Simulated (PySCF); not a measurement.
**triplet CH2BrI at 3 levels**

We compute a comparison of 3 runs (U-revPBE/def2-SVP, UB2PLYP/def2-SVP, UM06-2X/def2-SVP) of triplet CH2BrI. The job is set up through a Python script.

The results are computed with PySCF 2.14.0.

1 further run of the same task is left out (it didn't finish).

## (1) The molecule

CH2BrI has 5 atoms, charge 0, and is taken as a triplet. SMILES of the parent species: `BrCI`. The shape is that of a PBE0-D4/def2-TZVP optimisation. That shape belongs to the parent species and isn't relaxed for this state.

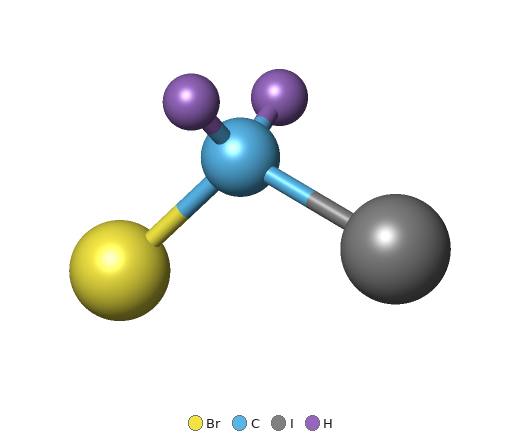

The structure, seen from a chosen angle (bromine yellow, carbon blue, iodine grey, hydrogen purple).

## (2) A single-point energy at U-revPBE/def2-SVP (core potential) (run 1)

Contents of job.py:

```python
from pyscf import gto, dft

molecule = gto.M(
    atom='''
Br    -3.415869    -0.172343     0.671420
C      0.052156     0.154202    -0.342418
I      2.691726    -1.472853     2.212113
H      0.487360     2.150886    -0.477912
H      0.278735    -0.798976    -2.141060
''',
    ecp={'I': 'def2-svp'},
    verbose=3,
    max_memory=1860,
    spin=2,
    unit='bohr',
    basis='def2-svp',
)

mf = dft.UKS(molecule)
mf.xc = 'revpbe'
mf.grids.level = 5
mf.conv_tol = 1e-10
mf.kernel()
if not mf.converged:
    mf = mf.newton().run(mf.mo_coeff, mf.mo_occ)

etot = mf.e_tot
print(f'total energy: {etot:.8f} hartree')
```

The run is started by

```bash
$ OMP_NUM_THREADS=1 python job.py
```

Output:

```text
WARN: HOMO -0.552915829765056 >= LUMO -0.563946419410526

WARN: HOMO -0.00302339570014709 >= LUMO -0.0210548175582436

WARN: HOMO -0.144243164808309 >= LUMO -0.162519568973877

WARN: HOMO -0.0547144375078531 >= LUMO -0.211485706425544

WARN: HOMO -0.102938567343754 >= LUMO -0.229195061918366

WARN: HOMO -0.0884814329829808 >= LUMO -0.224404703539031

WARN: HOMO -0.0844523876124796 >= LUMO -0.229901074018577

WARN: HOMO -0.0868582192661478 >= LUMO -0.231474342349639

WARN: HOMO -0.088317033400898 >= LUMO -0.233923972386848

WARN: HOMO -0.087674612400825 >= LUMO -0.233490607733966

WARN: HOMO -0.0877833211385592 >= LUMO -0.233543764996574

WARN: HOMO -0.0876565141935401 >= LUMO -0.233295843548547

WARN: HOMO -0.0876454248234779 >= LUMO -0.23316315040252

WARN: HOMO -0.0876659480371629 >= LUMO -0.233209526069334

WARN: HOMO -0.0877098331585131 >= LUMO -0.233223777260099

WARN: HOMO -0.0876938885182028 >= LUMO -0.233224662643582

WARN: HOMO -0.0876972452867477 >= LUMO -0.233224320943378

WARN: HOMO -0.0876972173308488 >= LUMO -0.233224461822921

WARN: HOMO -0.0876969905727805 >= LUMO -0.233224254834702

WARN: HOMO -0.0876974237746353 >= LUMO -0.233224894002419

converged SCF energy = -2910.47371988342  <S^2> = 2.0024903  2S+1 = 3.0016597
total energy: -2910.47371988 hartree
```

Run time: 22 s. Hardware: 1 thread of Intel Xeon Platinum 8559C (Emerald Rapids), shared host; peak memory 0.44 GiB.

## (3) A single-point energy at UB2PLYP/def2-SVP (core potential) (run 2)

Contents of input.py:

```python
from pyscf import gto, dft, mp

mol = gto.M(
    atom='''
Br    -3.415869    -0.172343     0.671420
C      0.052156     0.154202    -0.342418
I      2.691726    -1.472853     2.212113
H      0.487360     2.150886    -0.477912
H      0.278735    -0.798976    -2.141060
''',
    basis='def2-svp',
    spin=2,
    unit='bohr',
    verbose=3,
    max_memory=1860,
    ecp={'I': 'def2-svp'},
)

mf = dft.UKS(mol, xc='0.53*HF + 0.47*B88, 0.73*LYP')
mf.conv_tol = 1e-10
mf.grids.level = 5
mf.kernel()
if not mf.converged:
    mf = mf.newton().run(mf.mo_coeff, mf.mo_occ)

pt = mp.MP2(mf, frozen=14).run()
etot = mf.e_tot + 0.27 * pt.e_corr
print('PT2 part  %.8f' % (0.27 * pt.e_corr))
print(f'total energy: {etot:.8f} hartree')
```

The run is started by

```bash
$ OMP_NUM_THREADS=1 python input.py
```

Output:

```text
WARN: HOMO -0.580666843774602 >= LUMO -0.600657148511258

WARN: HOMO 0.115360191107421 >= LUMO 0.0656252635036547

WARN: HOMO -0.116224137544791 >= LUMO -0.24288636060172

WARN: HOMO -0.124361930368764 >= LUMO -0.185969497764638

WARN: HOMO -0.161058835282887 >= LUMO -0.185990204338118

WARN: HOMO -0.160268825757846 >= LUMO -0.173537448184575

WARN: HOMO -0.164161181371817 >= LUMO -0.167623841620184

WARN: HOMO -0.164181960494517 >= LUMO -0.164458199819727

converged SCF energy = -2909.7649070861  <S^2> = 2.0079624  2S+1 = 3.0053036
E(UMP2) = -2910.34026953626  E_corr = -0.575362450154241
E(SCS-UMP2) = -2910.30773879034  E_corr = -0.542831704234433
PT2 part  -0.15534786
total energy: -2909.92025495 hartree
```

Wall time 28 s (1 thread of Intel Xeon Platinum 8559C (Emerald Rapids), shared host); peak memory 0.44 GiB.

## (4) A single-point energy at UM06-2X/def2-SVP (core potential) (run 3)

Contents of geometry.xyz:

```xyz
5

Br    -1.807600    -0.091200     0.355300
C      0.027600     0.081600    -0.181200
I      1.424400    -0.779400     1.170600
H      0.257900     1.138200    -0.252900
H      0.147500    -0.422800    -1.133000
```

Contents of job.py:

```python
from pyscf import gto, dft

mol = gto.Mole()
mol.atom = 'geometry.xyz'
mol.spin = 2
mol.max_memory = 1860
mol.basis = 'def2-svp'
mol.verbose = 3
mol.ecp = {'I': 'def2-svp'}
mol.build()

calc0 = dft.UKS(mol, xc='m06-2x')
calc0.grids.level = 5
calc0.conv_tol = 1e-10
calc0.kernel()
if not calc0.converged:
    calc0 = calc0.newton().run(calc0.mo_coeff, calc0.mo_occ)

energy = calc0.e_tot
print('E = %.10f Eh' % energy)
```

The run is started by

```bash
$ OMP_NUM_THREADS=1 python job.py
```

Output:

```text
WARN: HOMO -0.590658640892302 >= LUMO -0.606580271029623

WARN: HOMO 0.0862785438882258 >= LUMO 0.0279918467357642

WARN: HOMO -0.131535366212617 >= LUMO -0.238688834917804

WARN: HOMO -0.120636670050175 >= LUMO -0.202349264949255

WARN: HOMO -0.162616761544996 >= LUMO -0.196159892313389

WARN: HOMO -0.161112359388291 >= LUMO -0.182270578652499

WARN: HOMO -0.163521441999492 >= LUMO -0.172779991734615

WARN: HOMO -0.163777526275069 >= LUMO -0.169399042475838

WARN: HOMO -0.164339153125965 >= LUMO -0.169147828314003

WARN: HOMO -0.164195399530676 >= LUMO -0.169148710585262

WARN: HOMO -0.164240658189399 >= LUMO -0.169047213315309

WARN: HOMO -0.164241911513862 >= LUMO -0.169069734038167

WARN: HOMO -0.164228784508737 >= LUMO -0.169065702932741

WARN: HOMO -0.164228103371585 >= LUMO -0.169064211478322

WARN: HOMO -0.164227679999868 >= LUMO -0.169064100853575

WARN: HOMO -0.164228023398529 >= LUMO -0.169064153422667

converged SCF energy = -2910.59783910209  <S^2> = 2.0057363  2S+1 = 3.0038217
E = -2910.5978391021 Eh
```

Wall time 34 s (1 thread of Intel Xeon Platinum 8559C (Emerald Rapids), shared host); peak memory 0.48 GiB.

## (5) Overview of the runs

```tsv
run	level	frozen core orbitals	energy (Eh)	dipole moment (D)	HOMO energy (eV)	⟨S²⟩	wall time
1	U-revPBE/def2-SVP (core potential)	–	-2910.473720	1.00	-2.39	2.002	22 s
2	UB2PLYP/def2-SVP (core potential)	14	-2909.920255	2.21	-4.49	2.008	28 s
3	UM06-2X/def2-SVP (core potential)	–	-2910.597839	2.26	-4.47	2.006	34 s
```

## (6) Summary of results

```
                                 quantity           value
                      run 3: total energy  -2910.59784 Eh
                     run 3: dipole moment          2.26 D
run 3: HOMO energy (highest over α and β)        -4.47 eV
                              run 3: ⟨S²⟩           2.006
```

**Reading.** The dipole moment (its size) runs from 1.00 D (U-revPBE/def2-SVP) to 2.26 D (UM06-2X/def2-SVP). Totals of different functionals can't be ranked against each other. All runs together took 84 s, the longest 34 s.
